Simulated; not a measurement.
# Li2O (111) on Al(111): work function and capacitance, part 4 of 7

How does Li2O (111) on Al(111) act as a gate dielectric or work-function layer?

Plane-wave DFT, PBE-D3(BJ), built-in PAW.

So far, work function, upper face (eV): step 2 (the bare metal) 4.06; step 3 (25 atoms, units 1) 2.96.

## 7. Relaxing in the field, 25 atoms, units 1, field -0.1 V/Å

The opposite sign, again from the field-free geometry; the difference of the two cancels what relaxes without a field.

File input.yaml:

```yaml
crystal:
  lattice:
    - [5.6583213037, 7.0e-10, 0.0]
    - [-2.8291606525, 4.9002499914, 0.0]
    - [0.0, 0.0, 28.5086761203]
  atoms:
    - { symbol: Al, position: [0.0, 0.0, 0.3156933686] }
    - { symbol: Al, position: [0.0, 0.5, 0.3156933686] }
    - { symbol: Al, position: [0.5, 0.0, 0.3156933686] }
    - { symbol: Al, position: [0.5, 0.5, 0.3156933686] }
    - { symbol: Al, position: [0.3333333333, 0.1666666667, 0.3985149042] }
    - { symbol: Al, position: [0.3333333333, 0.6666666667, 0.3985149042] }
    - { symbol: Al, position: [0.8333333333, 0.1666666667, 0.3985149042] }
    - { symbol: Al, position: [0.8333333333, 0.6666666667, 0.3985149042] }
    - { symbol: Al, position: [0.1666666667, 0.3333333333, 0.4785902966] }
    - { symbol: Al, position: [0.1629161861, 0.8318006242, 0.4778720103] }
    - { symbol: Al, position: [0.6688844381, 0.3370838139, 0.4778720103] }
    - { symbol: Al, position: [0.6681993758, 0.8311155619, 0.4778720103] }
    - { symbol: Al, position: [-0.0051711163, 0.0002053495, 0.561078178] }
    - { symbol: Al, position: [0.0053764658, 0.5051711163, 0.561078178] }
    - { symbol: Al, position: [0.5, 0.0, 0.5543929702] }
    - { symbol: Al, position: [0.4997946505, 0.4946235342, 0.561078178] }
    - { symbol: Li, position: [0.1666666667, 0.3333333333, 0.6501075592] }
    - { symbol: Li, position: [0.5, 0.0, 0.6510348652] }
    - { symbol: Li, position: [0.8333333333, 0.6666666667, 0.6500180403] }
    - { symbol: O, position: [0.1653795454, 0.6655401226, 0.673774778] }
    - { symbol: O, position: [0.5001605771, 0.3346204546, 0.673774778] }
    - { symbol: O, position: [0.8344598774, -0.0001605771, 0.673774778] }
    - { symbol: Li, position: [0.1650960822, -0.0001709525, 0.6945348555] }
    - { symbol: Li, position: [0.5001709525, 0.6652670347, 0.6945348555] }
    - { symbol: Li, position: [0.8347329653, 0.3349039178, 0.6945348555] }
kpoints:
  mp_grid: { grid: [6, 6, 1] }
hamiltonian:
  xc: pbe
  dispersion: d3bj
scf:
  occupations: { method: fermi_dirac, width: 0.1 }
  convergence: { dr2_threshold: 1.0e-10 }
efield:
  axis: 3
  dipole_correction: true
  ramp_position: 0.97
  ramp_width: 0.06
  amplitude: -0.1
relax:
  f_tol: 0.001
  max_steps: 60
  constraints: [{ sites: [0, 1, 2, 3, 4, 5, 6, 7] }]
output:
  write_potential: true
  write_density: true
  volumetric_format: npy
```

Started as:

```console
> dft run input.yaml --threads 4 --pin off --max-ram 8192MiB --backend cpu --events-out ev --progress --plain --runs-dir out
```

Numbers of over 12 decimals in the logs are rounded to 6 here.

Log:

```text
[...]
Crystal: 25 atoms, lattice volume = 790.465 Å³
Basis set: ecut = 420 eV, 15479 PW (Γ), exchange–correlation on 80×80×384 points (8 copies of the dense FFT grid, shifted against one another)
Bands: 67, of which v1, the nominal top of the filled ones, is band 42 counted from 1 (41 counted from 0)
Symmetry: 3 space group operations
[...]
k-points: 8 of 36 (time reversal used)
[...]
SCF iter   1: F=—  HF=-11555.635269 eV  |F-HF|=—  |Δ(HF+E_count)|=         —  Δρ=5.72e-2  dr2=7.09e1  ethr=3.10e-3  p=-0.216 e·Å  D=-4.93e-2 V/Å  ΔV_dip=1.41 eV  dr2_dipole=1.60e1  V_vac-E_F(+/−)=6.39/7.62 eV  ⟨swp⟩=12.0  Hψ=3350  notcnv=0  defer=18
[...]
SCF iter  16: F=-11541.068886 eV  HF=-11541.068886 eV  |F-HF|=2.00e-11  |Δ(HF+E_count)|=  6.60e-10  Δρ=4.05e-8  dr2=3.98e-11  ethr=1.00e-12  p=-0.042 e·Å  D=-9.52e-3 V/Å  ΔV_dip=0.27 eV  dr2_dipole=1.39e-12  V_vac-E_F(+/−)=2.24/4.60 eV  ⟨swp⟩=9.0  Hψ=2712  notcnv=0
SCF 1 converged in 16 iterations: F = -11541.068886 eV  dr2 = 3.98e-11
[...]
relax step   1: F+E_penalty+E_count = -11541.06888637 eV  Δ(F+E_penalty+E_count) = +0.000e0 eV  max|allowed force component| = 3.714e-2 eV/Å  Δτ_max = 0.0000 Å  (16 SCF iters, accepted)
[...]
SCF iter   9: F=-11541.069210 eV  HF=-11541.069210 eV  |F-HF|=2.73e-11  |Δ(HF+E_count)|=  3.35e-10  Δρ=2.49e-8  dr2=1.07e-11  ethr=1.00e-12  p=-0.048 e·Å  D=-1.09e-2 V/Å  ΔV_dip=0.31 eV  dr2_dipole=1.32e-12  V_vac-E_F(+/−)=2.28/4.60 eV  ⟨swp⟩=7.0  Hψ=2354  notcnv=0
SCF 2 converged in 9 iterations: F = -11541.069210 eV  dr2 = 1.07e-11
[...]
relax step   2: F+E_penalty+E_count = -11541.06921021 eV  Δ(F+E_penalty+E_count) = -3.238e-4 eV  max|allowed force component| = 9.991e-3 eV/Å  Δτ_max = 0.0108 Å  (9 SCF iters, accepted)
SCF iter   1: F=—  HF=-11541.069212 eV  |F-HF|=—  |Δ(HF+E_count)|=         —  Δρ=3.87e-5  dr2=1.41e-4  ethr=2.38e-6  p=-0.048 e·Å  D=-1.09e-2 V/Å  ΔV_dip=0.31 eV  dr2_dipole=4.18e-5  V_vac-E_F(+/−)=2.28/4.60 eV  ⟨swp⟩=3.9  Hψ=1003  notcnv=0  defer=44
[...]
SCF iter   7: F=-11541.069256 eV  HF=-11541.069256 eV  |F-HF|=1.11e-10  |Δ(HF+E_count)|=   3.92e-9  Δρ=6.11e-8  dr2=4.47e-11  ethr=1.00e-12  p=-0.049 e·Å  D=-1.12e-2 V/Å  ΔV_dip=0.32 eV  dr2_dipole=1.17e-12  V_vac-E_F(+/−)=2.29/4.60 eV  ⟨swp⟩=6.4  Hψ=2873  notcnv=0
SCF 3 converged in 7 iterations: F = -11541.069256 eV  dr2 = 4.47e-11
relax step   3: F+E_penalty+E_count = -11541.06925639 eV  Δ(F+E_penalty+E_count) = -4.617e-5 eV  max|allowed force component| = 2.810e-3 eV/Å  Δτ_max = 0.0023 Å  (7 SCF iters, accepted)
[...]
relax step   4: F+E_penalty+E_count = -11541.06925797 eV  Δ(F+E_penalty+E_count) = -1.584e-6 eV  max|allowed force component| = 1.605e-3 eV/Å  Δτ_max = 0.0003 Å  (6 SCF iters, accepted)
SCF iter   1: F=—  HF=-11541.069200 eV  |F-HF|=—  |Δ(HF+E_count)|=         —  Δρ=8.26e-6  dr2=1.25e-6  ethr=2.74e-8  p=-0.049 e·Å  D=-1.12e-2 V/Å  ΔV_dip=0.32 eV  dr2_dipole=1.60e-9  V_vac-E_F(+/−)=2.29/4.60 eV  ⟨swp⟩=2.2  Hψ=927  notcnv=0  defer=45
[...]
SCF iter   5: F=-11541.069259 eV  HF=-11541.069259 eV  |F-HF|=7.64e-11  |Δ(HF+E_count)|=   1.84e-9  Δρ=6.58e-8  dr2=6.19e-11  ethr=1.00e-12  p=-0.049 e·Å  D=-1.12e-2 V/Å  ΔV_dip=0.32 eV  dr2_dipole=6.21e-12  V_vac-E_F(+/−)=2.29/4.60 eV  ⟨swp⟩=8.0  Hψ=2645  notcnv=0
SCF 5 converged in 5 iterations: F = -11541.069259 eV  dr2 = 6.19e-11
relax step   5: F+E_penalty+E_count = -11541.06925875 eV  Δ(F+E_penalty+E_count) = -7.817e-7 eV  max|allowed force component| = 2.414e-4 eV/Å  Δτ_max = 0.0006 Å  (5 SCF iters, accepted)
[...]
SCF converged after 5 iterations
Free energy (F): -11541.069259 eV
[...]
Internal energy: -11540.822601 eV  (E = F + TS)
E sigma→0 (E₀):  -11540.945930 eV
Entropy (-TS):   -0.246658 eV (-9.866 meV/atom)
Fermi energy:    1.080179 eV
Dipole field:    D = -0.011240 V/Å  (p = -0.049101 e·Å, saw-weighted, corrected)
Work function:   not extracted (applied field tilts the vacuum); planar V_es + V_field profile in the machine report
[...]
--- Forces (eV/Å), atoms counted from 1 ---
  atom   1  Al    -0.00445561    -0.00601570     0.11751319
  atom   2  Al    -0.00298194     0.00686652     0.11751319
  atom   3  Al     0.00000000    -0.00000000     0.09922441
  atom   4  Al     0.00743755    -0.00085082     0.11751319
  atom   5  Al     0.00489356     0.00730750    -0.09055082
  atom   6  Al    -0.00877526     0.00058419    -0.09055082
  atom   7  Al     0.00388170    -0.00789170    -0.09055082
  atom   8  Al    -0.00000000    -0.00000000    -0.18009597
  atom   9  Al    -0.00000000     0.00000000    -0.00003228
  atom  10  Al    -0.00003324    -0.00002091     0.00001700
  atom  11  Al    -0.00000149     0.00003924     0.00001700
  atom  12  Al     0.00003473    -0.00001833     0.00001700
  atom  13  Al     0.00002117     0.00000553    -0.00002507
  atom  14  Al    -0.00000580    -0.00002110    -0.00002507
  atom  15  Al     0.00000000     0.00000000    -0.00000887
  atom  16  Al    -0.00001537     0.00001557    -0.00002507
  atom  17  Li    -0.00000000     0.00000000     0.00020213
  atom  18  Li    -0.00000000    -0.00000000    -0.00002563
  atom  19  Li    -0.00000000     0.00000000    -0.00004927
  atom  20  O     -0.00008590     0.00022913     0.00001042
  atom  21  O      0.00024139    -0.00004018     0.00001042
  atom  22  O     -0.00015549    -0.00018896     0.00001042
  atom  23  Li     0.00004997    -0.00002051    -0.00003583
  atom  24  Li    -0.00000722     0.00005353    -0.00003583
  atom  25  Li    -0.00004275    -0.00003302    -0.00003583
  max |Σ_I F_I| component: 1.17e-6 eV/Å
--- Band table (eV; the first three rows and the last of 8) ---
  k-point 0: bands = [... 38 lower, -0.5112, -0.1773, -0.1773, 0.6540, 0.9056, 1.0358, 1.0478, 1.0478, ... 21 higher]
  k-point 1: bands = [... 38 lower, -0.2485, -0.0990, -0.0368, 0.3325, 0.4747, 0.8125, 0.9234, 1.5740, ... 21 higher]
  k-point 2: bands = [... 38 lower, 0.1687, 0.2200, 0.7356, 1.2400, 1.3397, 1.3557, 1.7723, 1.8923, ... 21 higher]
  k-point 7: bands = [... 38 lower, -0.1939, 0.3998, 0.4149, 1.4964, 2.2271, 2.2769, 2.3522, 2.9582, ... 21 higher]
--- Relaxed structure (5 steps of the walk, 5 accepted, 0 SCFs on fresh bases) ---
  F+E_penalty+E_count = -11541.06925875 eV   max|allowed force component| = 2.414e-4 eV/Å
  atoms:
    - { symbol: Al, position: [-3.277470887315468e-17, 2.1272769425247718e-17, 0.315693] }
    - { symbol: Al, position: [-5.551115123125783e-17, 0.500000, 0.315693] }
    - { symbol: Al, position: [0.500000, 2.1272769430094482e-17, 0.315693] }
    - { symbol: Al, position: [0.5, 0.500000, 0.315693] }
    - { symbol: Al, position: [0.333333, 0.166667, 0.398515] }
    - { symbol: Al, position: [0.333333, 0.666667, 0.398515] }
    - { symbol: Al, position: [0.833333, 0.166667, 0.398515] }
    - { symbol: Al, position: [0.833333, 0.666667, 0.398515] }
    - { symbol: Al, position: [0.166667, 0.333333, 0.478582] }
    - { symbol: Al, position: [0.163007, 0.831859, 0.477882] }
    - { symbol: Al, position: [0.668851, 0.336993, 0.477882] }
    - { symbol: Al, position: [0.668141, 0.831149, 0.477882] }
    - { symbol: Al, position: [-0.00493302, 0.000223182, 0.561031] }
    - { symbol: Al, position: [0.0051562, 0.504933, 0.561031] }
    - { symbol: Al, position: [0.500000, 2.1272769430094482e-17, 0.554490] }
    - { symbol: Al, position: [0.499777, 0.494844, 0.561031] }
    - { symbol: Li, position: [0.166667, 0.333333, 0.650312] }
    - { symbol: Li, position: [0.500000, 2.1272769430094482e-17, 0.651301] }
    - { symbol: Li, position: [0.833333, 0.666667, 0.650233] }
    - { symbol: O, position: [0.165487, 0.665640, 0.674172] }
    - { symbol: O, position: [0.500153, 0.334513, 0.674172] }
    - { symbol: O, position: [0.834360, -0.000152862, 0.674172] }
    - { symbol: Li, position: [0.165099, -0.000152181, 0.694729] }
    - { symbol: Li, position: [0.500152, 0.665251, 0.694729] }
    - { symbol: Li, position: [0.834749, 0.334901, 0.694729] }
```

Elapsed: 1.7 min, on 4 threads of Arm Neoverse N1, shared host; peak memory 1.5 GiB.

Step by step:

```
step  energy less that of the first step (eV)  largest force component (eV/Å)
   1                                   0.0000                          0.0371
   2                                  -0.0003                          0.0100
   3                                  -0.0004                          0.0028
   4                                  -0.0004                          0.0016
   5                                  -0.0004                          0.0002
```

The run keeps the 3 symmetry operations that it works with, so distortions that break them were not tested.

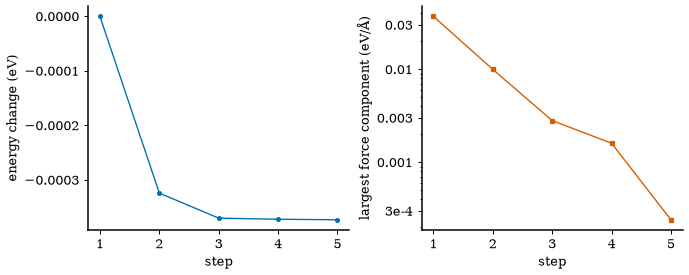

Energy and largest force along the relaxation.

The atoms that moved most (Å):

| atom | dx | dy | dz | length |
| --- | --- | --- | --- | --- |
| O20 | 0.000 | 0.000 | 0.011 | 0.011 |
| O21 | 0.000 | -0.001 | 0.011 | 0.011 |
| O22 | -0.001 | 0.000 | 0.011 | 0.011 |
| Li18 | 0.000 | 0.000 | 0.008 | 0.008 |
| Li19 | 0.000 | 0.000 | 0.006 | 0.006 |
| Li17 | 0.000 | 0.000 | 0.006 | 0.006 |
| Li23 | 0.000 | 0.000 | 0.006 | 0.006 |
| Li25 | 0.000 | 0.000 | 0.006 | 0.006 |

This step gave:

* energy at zero smearing: -11540.9459 eV
* dipole along the normal: -0.04910 e·Å

The relaxation took 5 steps and lowered the energy by 3.7e-4 eV; the largest force on the free atoms ends at 2.4e-4 eV/Å.

The dipole is -0.0491 e·Å.

[end of part 4 of 7]

[Logs are printed without paths, hosts, clocks, repeated set-up lines and the standing remarks that a program may print on its own settings, such as how far it seeks lower states.]

[Hosts, paths, dates, database ids (printed as entryN), source tags and the programs' standing remarks are cut or masked in the printed files.]

[Maps of the electrostatic potential energy from the program leave out the sawtooth potential of an applied field or a dipole correction, so their vacuum need not be flat; planar profiles and work functions include it.]
